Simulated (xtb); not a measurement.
## Geometry relaxation, with input and output: AlGaGeH₅OF (part 1 of 4)

AlGaGeH₅OF, SMILES [F][AlH][O][GaH][GeH3], computed with GFN2-xTB (xtb 6.7.1).

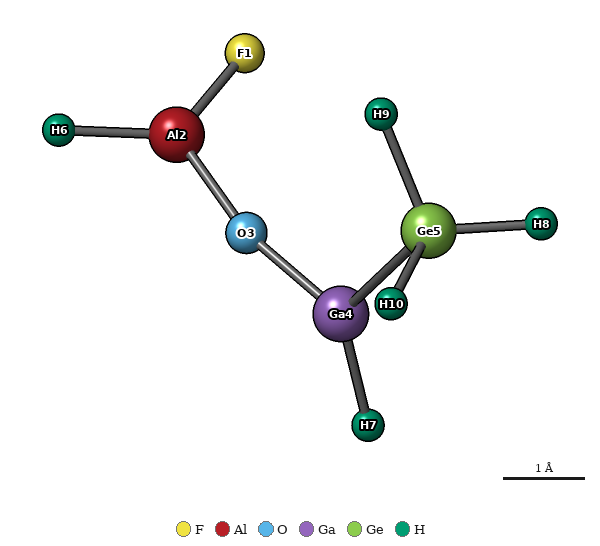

Figure 1. The structure as given in the input (ball-and-stick view, seen at a tilt; atoms are numbered from 1 in the order of the input). Sticks mark near contacts. Bond lengths as drawn: Al–F 1.63 Å, Al–H 1.47 Å, Al–O 1.76 Å, Ga–Ge 2.47 Å, Ga–H 1.58 Å, Ga–O 1.77 Å and Ge–H 1.41 to 1.67 Å.

**Input (struc.xyz)**
```
10

F     -2.01674     1.95650     2.32461
Al    -0.40819     1.81513     2.09838
O      0.20342     0.38084     1.29029
Ga     0.46188    -1.09754     0.35161
Ge     0.05902    -0.91696    -2.07850
H      0.55022     2.83376     2.56507
H      0.75929    -2.40500     1.19640
H     -0.90475    -1.77882    -2.63190
H     -0.28600     0.58421    -2.52610
H      1.53113    -1.20689    -2.80264
```

**File detailed.inp**
```
$opt
   hessian=lindh-d2
$end
```

Hardware: 1 thread of Intel Xeon @ 2.50GHz (Skylake/Cascade Lake), 189 GiB of memory available, shared host.

Launched with:
```bash
xtb struc.xyz --input detailed.inp --gfn 2 --opt normal > struc.out 2> xtb.err
```

**Log**
```
* xtb version 6.7.1
   ID    Z sym.   atoms
    1    9 F      1
    2   13 Al     2
    3    8 O      3
    4   31 Ga     4
    5   32 Ge     5
    6    1 H      6-10

           -------------------------------------------------
          |                Calculation Setup                |
           -------------------------------------------------

          program call               : xtb struc.xyz --input detailed.inp --gfn 2 --opt normal
          coordinate file            : struc.xyz
          omp threads                :                     1

           -------------------------------------------------
          |                 G F N 2 - x T B                 |
           -------------------------------------------------

      * Hamiltonian:
        H0-scaling (s, p, d)           1.850000    2.230000    2.230000
        zeta-weighting                 0.500000
      * Dispersion:
        s8                             2.700000
        a1                             0.520000
        a2                             5.000000
        s9                             5.000000
      * Repulsion:
        kExp                           1.500000    1.000000
        rExp                           1.000000
      * Coulomb:
        alpha                          2.000000
        third order                    shell-resolved
        anisotropic                    true
        a3                             3.000000
        a5                             4.000000
        cn-shift                       1.200000
        cn-exp                         4.000000
        max-rad                        5.000000

          ...................................................
          :                      SETUP                      :
          :.................................................:
          :  # basis functions                  43          :
          :  # atomic orbitals                  40          :
          :  # shells                           18          :
          :  # electrons                        28          :
          :  max. iterations                   250          :
          :  Hamiltonian                  GFN2-xTB          :
          :  restarted?                      false          :
          :  GBSA solvation                  false          :
          :  PC potential                    false          :
          :  electronic temp.          300.0000000     K    :
          :  accuracy                    1.0000000          :
          :  -> integral cutoff          0.2500000E+02      :
          :  -> integral neglect         0.1000000E-07      :
          :  -> SCF convergence          0.1000000E-05 Eh   :
          :  -> wf. convergence          0.1000000E-03 e    :
          :  Broyden damping             0.4000000          :
          :  net charge                          0          :
          :  unpaired electrons                  0          :
          ...................................................

 iter      E             dE          RMSdq      gap      omega  full diag
   1    -15.6900521 -0.156901E+02  0.207E+01    4.53       0.0  T
   2    -15.7672770 -0.772249E-01  0.122E+01    3.96       1.0  T
   3    -15.7559698  0.113072E-01  0.292E+00    3.84       1.0  T
   4    -15.7670272 -0.110573E-01  0.304E+00    3.68       1.0  T
   5    -15.7784211 -0.113939E-01  0.840E-01    3.79       1.0  T
   6    -15.7785802 -0.159194E-03  0.368E-01    3.79       1.0  T
   7    -15.7785694  0.108347E-04  0.250E-01    3.78       1.0  T
   8    -15.7785942 -0.247920E-04  0.138E-01    3.79       1.0  T
   9    -15.7786042 -0.100388E-04  0.636E-02    3.79       1.0  T
  10    -15.7786071 -0.280871E-05  0.224E-02    3.79       1.4  T
  11    -15.7786075 -0.427939E-06  0.276E-03    3.79      11.5  T
  12    -15.7786075 -0.127832E-07  0.542E-04    3.79      58.3  T
  13    -15.7786075 -0.362839E-10  0.236E-04    3.79     133.8  T

   *** convergence criteria satisfied after 13 iterations ***

         #    Occupation            Energy/Eh            Energy/eV
      -------------------------------------------------------------
         1        2.0000           -0.8046525             -21.8957
       ...           ...                  ...                  ...
         8        2.0000           -0.4764618             -12.9652
         9        2.0000           -0.4677282             -12.7275
        10        2.0000           -0.4633353             -12.6080
        11        2.0000           -0.4607711             -12.5382
        12        2.0000           -0.4476300             -12.1806
        13        2.0000           -0.4405366             -11.9876
        14        2.0000           -0.3957459             -10.7688 (HOMO)
        15                         -0.2566372              -6.9835 (LUMO)
        16                         -0.2283443              -6.2136
        17                         -0.2035410              -5.5386
        18                         -0.1836017              -4.9961
        19                         -0.1737525              -4.7280
       ...                                ...                  ...
        40                          1.8402002              50.0744
      -------------------------------------------------------------
                  HL-Gap            0.1391088 Eh            3.7853 eV
             Fermi-level           -0.3261915 Eh           -8.8761 eV

 SCC (total)                   0 d,  0 h,  0 min,  0.031 sec
 SCC setup                      ...        0 min,  0.000 sec (  0.403%)
 Dispersion                     ...        0 min,  0.000 sec (  0.195%)
 classical contributions        ...        0 min,  0.000 sec (  0.076%)
 integral evaluation            ...        0 min,  0.003 sec (  9.289%)
 iterations                     ...        0 min,  0.012 sec ( 38.132%)
 molecular gradient             ...        0 min,  0.016 sec ( 51.123%)
 printout                       ...        0 min,  0.000 sec (  0.707%)

         :::::::::::::::::::::::::::::::::::::::::::::::::::::
         ::                     SUMMARY                     ::
         :::::::::::::::::::::::::::::::::::::::::::::::::::::
         :: total energy             -15.717406702492 Eh    ::
         :: gradient norm              0.097955094349 Eh/a0 ::
         :: HOMO-LUMO gap              3.785342666077 eV    ::
         ::.................................................::
         :: SCC energy               -15.778599919697 Eh    ::
         :: -> isotropic ES            0.082525089520 Eh    ::
         :: -> anisotropic ES          0.003703372310 Eh    ::
         :: -> anisotropic XC         -0.002963841682 Eh    ::
         :: -> dispersion             -0.005731158508 Eh    ::
         :: repulsion energy           0.061193217205 Eh    ::
         :: add. restraining           0.000000000000 Eh    ::
         :: total charge               0.000000000000 e     ::
         :::::::::::::::::::::::::::::::::::::::::::::::::::::

      -----------------------------------------------------------
     |                   =====================                   |
     |                        A N C O P T                        |
     |                   =====================                   |
     |               Approximate Normal Coordinate               |
     |                Rational Function Optimizer                |
      -----------------------------------------------------------
      -----------------------------------------------------------
     |                   =====================                   |
     |                        A N C O P T                        |
     |                   =====================                   |
     |               Approximate Normal Coordinate               |
     |                Rational Function Optimizer                |
      -----------------------------------------------------------

          ...................................................
          :                      SETUP                      :
          :.................................................:
          :   optimization level            normal          :
          :   max. optcycles                   200          :
          :   ANC micro-cycles                  20          :
          :   degrees of freedom                24          :
          :.................................................:
          :   RF solver                   davidson          :
          :   write xtbopt.log                true          :
          :   linear?                        false          :
          :   energy convergence         0.5000000E-05 Eh   :
          :   grad. convergence          0.1000000E-02 Eh/α :
          :   maxmium RF displ.          1.0000000          :
          :   Hlow (freq-cutoff)         0.1000000E-01      :
          :   Hmax (freq-cutoff)         5.0000000          :
          :   S6 in model hess.         20.0000000          :
          ...................................................

generating ANC from exact Hessian ...
Using Lindh-Hessian
 Shifting diagonal of input Hessian by    1.0007512250657604E-002
 Lowest  eigenvalues of input Hessian
    0.010000    0.000000    0.000000    0.000000    0.000000    0.000000
    0.000000    0.010010    0.010011    0.010020    0.010026    0.010337
    0.010683    0.011332    0.013262    0.016535    0.022254    0.024711
 Highest eigenvalues
    0.288962    0.326627    0.642897    0.649139    1.307293    1.665053

........................................................................
.............................. CYCLE    1 ..............................
........................................................................

 iter      E             dE          RMSdq      gap      omega  full diag
   1    -15.7786075 -0.157786E+02  0.684E-05    3.79       0.0  T
   2    -15.7786075 -0.515499E-11  0.332E-05    3.79     953.4  T
   3    -15.7786075 -0.156319E-12  0.136E-05    3.79    2329.5  T
     SCC iter.                  ...        0 min,  0.006 sec
     gradient                   ...        0 min,  0.017 sec
 * total energy  :   -15.7174067 Eh     change       -0.5766054E-10 Eh
   gradient norm :     0.0979549 Eh/α   predicted     0.0000000E+00 (-100.00%)
   displ. norm   :     0.3823541 α      lambda       -0.1997228E-01
   maximum displ.:     0.1950703 α      in ANC's #14, #13, #17, ...

........................................................................
.............................. CYCLE    2 ..............................
........................................................................

 iter      E             dE          RMSdq      gap      omega  full diag
   1    -15.7888021 -0.157888E+02  0.163E+00    4.06       0.0  T
   2    -15.7891271 -0.324980E-03  0.957E-01    4.06       1.0  T
   3    -15.7889615  0.165577E-03  0.736E-01    4.10       1.0  T
   4    -15.7893270 -0.365469E-03  0.336E-01    4.08       1.0  T
   5    -15.7894214 -0.944285E-04  0.154E-01    4.09       1.0  T
   6    -15.7894337 -0.123069E-04  0.738E-02    4.09       1.0  T
   7    -15.7894364 -0.264784E-05  0.309E-02    4.09       1.0  T
   8    -15.7894370 -0.631106E-06  0.785E-03    4.09       4.0  T
   9    -15.7894370 -0.347149E-07  0.285E-03    4.09      11.1  T
  10    -15.7894371 -0.466043E-08  0.639E-04    4.09      49.5  T
  11    -15.7894371 -0.261190E-09  0.957E-05    4.09     330.3  T
     SCC iter.                  ...        0 min,  0.015 sec
     gradient                   ...        0 min,  0.008 sec
 * total energy  :   -15.7290111 Eh     change       -0.1160437E-01 Eh
   gradient norm :     0.0459796 Eh/α   predicted    -0.1144605E-01 (  -1.36%)
   displ. norm   :     0.3468783 α      lambda       -0.1092532E-01
   maximum displ.:     0.1972858 α      in ANC's #17, #12, #4, ...

........................................................................
.............................. CYCLE    3 ..............................
........................................................................

 iter      E             dE          RMSdq      gap      omega  full diag
   1    -15.7964394 -0.157964E+02  0.173E+00    3.92       0.0  T
   2    -15.7970143 -0.574889E-03  0.935E-01    3.97       1.0  T
   3    -15.7967601  0.254265E-03  0.870E-01    3.95       1.0  T
   4    -15.7973142 -0.554148E-03  0.259E-01    3.99       1.0  T
   5    -15.7973941 -0.798876E-04  0.696E-02    3.98       1.0  T
   6    -15.7973949 -0.752251E-06  0.201E-02    3.98       1.6  T
   7    -15.7973950 -0.110675E-06  0.115E-02    3.98       2.8  T
   8    -15.7973949  0.177614E-07  0.747E-03    3.98       4.2  T
   9    -15.7973950 -0.205456E-07  0.418E-03    3.98       7.6  T
  10    -15.7973950 -0.111215E-07  0.212E-03    3.98      14.9  T
  11    -15.7973950 -0.319981E-08  0.260E-04    3.98     121.9  T
  12    -15.7973950 -0.389466E-10  0.743E-05    3.98     425.7  T
     SCC iter.                  ...        0 min,  0.011 sec
     gradient                   ...        0 min,  0.007 sec
 * total energy  :   -15.7288311 Eh     change        0.1799632E-03 Eh
   gradient norm :     0.0495898 Eh/α   predicted    -0.6119952E-02 (*******%)
   displ. norm   :     0.1999799 α      lambda       -0.7676276E-02
   maximum displ.:     0.1250291 α      in ANC's #17, #4, #6, ...

........................................................................
.............................. CYCLE    4 ..............................
........................................................................

 iter      E             dE          RMSdq      gap      omega  full diag
   1    -15.7942957 -0.157943E+02  0.970E-01    4.09       0.0  T
   2    -15.7946363 -0.340562E-03  0.624E-01    4.06       1.0  T
   3    -15.7946033  0.329905E-04  0.372E-01    4.07       1.0  T
   4    -15.7946778 -0.745367E-04  0.256E-01    4.05       1.0  T
   5    -15.7947345 -0.566527E-04  0.508E-02    4.06       1.0  T
   6    -15.7947356 -0.114807E-05  0.222E-02    4.06       1.4  T
   7    -15.7947358 -0.209908E-06  0.703E-03    4.06       4.5  T
   8    -15.7947358  0.654904E-08  0.422E-03    4.06       7.5  T
   9    -15.7947358 -0.813843E-08  0.209E-03    4.06      15.2  T
  10    -15.7947358 -0.248145E-08  0.120E-03    4.06      26.4  T
  11    -15.7947358 -0.996701E-09  0.103E-04    4.06     308.2  T
  12    -15.7947358 -0.502887E-11  0.416E-05    4.06     760.4  T
     SCC iter.                  ...        0 min,  0.011 sec
     gradient                   ...        0 min,  0.008 sec
 * total energy  :   -15.7323595 Eh     change       -0.3528360E-02 Eh
   gradient norm :     0.0117042 Eh/α   predicted    -0.3991634E-02 (  13.13%)
   displ. norm   :     0.1710352 α      lambda       -0.7117160E-03
   maximum displ.:     0.1120965 α      in ANC's #4, #13, #1, ...

........................................................................
.............................. CYCLE    5 ..............................
........................................................................
```

Run time: the xtb run behind this (10 atoms in its input) took 0.43 s on one thread of Intel Xeon at 2.5 GHz (Skylake/Cascade Lake). The machine was shared, so the time is rough.
